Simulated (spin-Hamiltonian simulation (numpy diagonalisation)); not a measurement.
# EPR of an O⁻ hole as the crystal turns

Each point is a computed resonance of a hole on one oxygen ion (O⁻) at 94 GHz for one direction of the field in the zy plane; larger points absorb more strongly. Spin S = 1/2; g = 2.0213, 2.0381 and 2.0021 along x, y and z; A⊥(¹⁷O) = 54.3 MHz and A∥(¹⁷O) = −305 MHz.

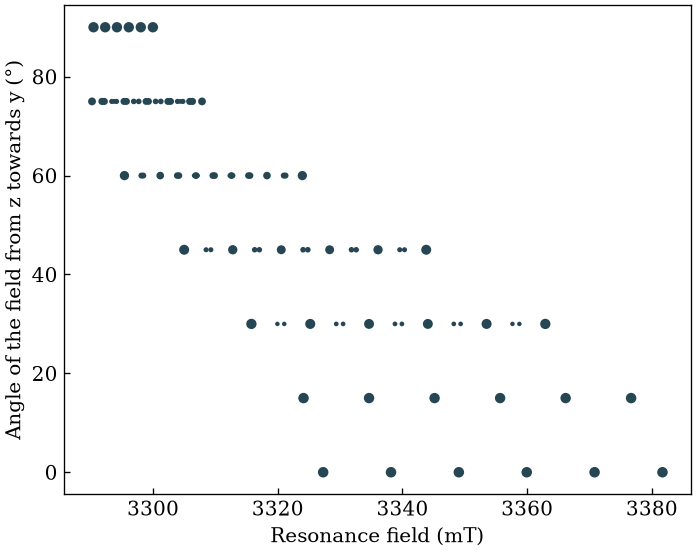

The ¹⁷O nucleus, with spin 5/2, splits the resonance into six; weaker points in between are transitions in which the nuclear spin turns as well. With the field along z the lines run from 3327.3 to 3381.7 mT, so |A| = g μ_B ΔB/h = 305 MHz for a mean step of 10.88 mT. With the field along y the lines run from 3290.4 to 3300.0 mT, so |A| = g μ_B ΔB/h = 54.3 MHz for a mean step of 1.90 mT.
